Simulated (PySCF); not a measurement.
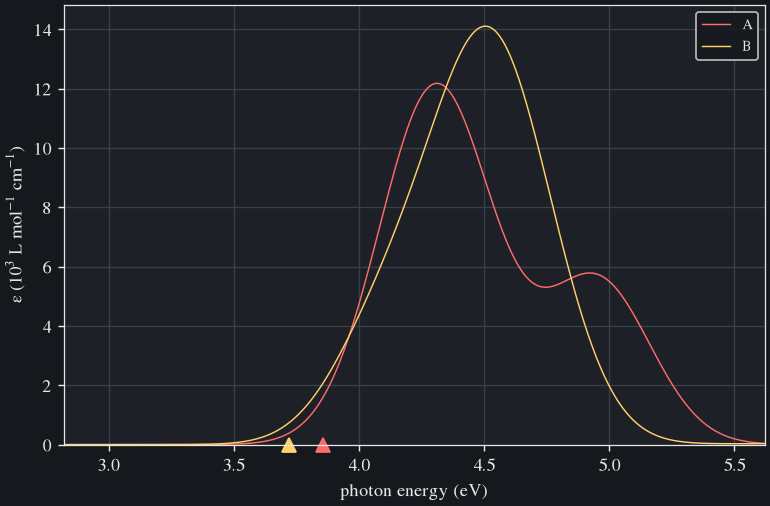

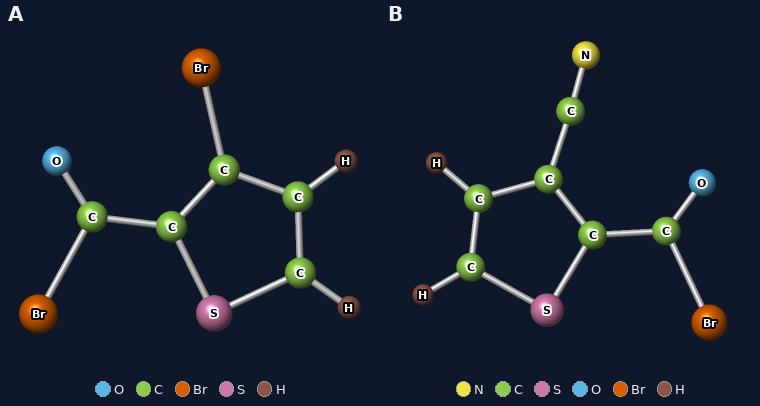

Related molecules: A is C₅H₂Br₂OS, SMILES O=C(Br)c1sccc1Br; B is C₆H₂BrNOS, SMILES N#Cc1ccsc1C(=O)Br. Vertical TDDFT absorption, B3LYP/def2-SVPD in PySCF 2.14.0, at a GFN2-xTB geometry (no frequency check); Gaussians of 1/e half-width 0.30 eV, triangles mark S1, and the range ends where the computed states of one molecule run out.

### How does the lowest singlet move?

A: 3.86 eV (f = 0.000, mainly HOMO−1 → LUMO (95 %)); B: 3.72 eV (f = 0.000, mainly HOMO−1 → LUMO (89 %)). From A to B it shifts 0.13 eV to the red.

### And the brightest state of each within the range drawn?

A: S2 at 4.24 eV, f = 0.12; B: S4 at 4.47 eV, f = 0.18.

Caveats, for all or some of the runs: core orbitals are frozen in the response; one conformer of a flexible molecule; spin-orbit coupling is left out, and with Br it can shift these levels and split any degenerate set; the tight-binding geometry is rougher than a DFT one and adds to the error.

Cost: of two timed runs behind this (TDDFT B3LYP/def2-SVPD; inputs of 11 to 12 atoms), the shorter took 2.2 min of wall time and the longer 2.8 min, on one thread (processor not recorded).
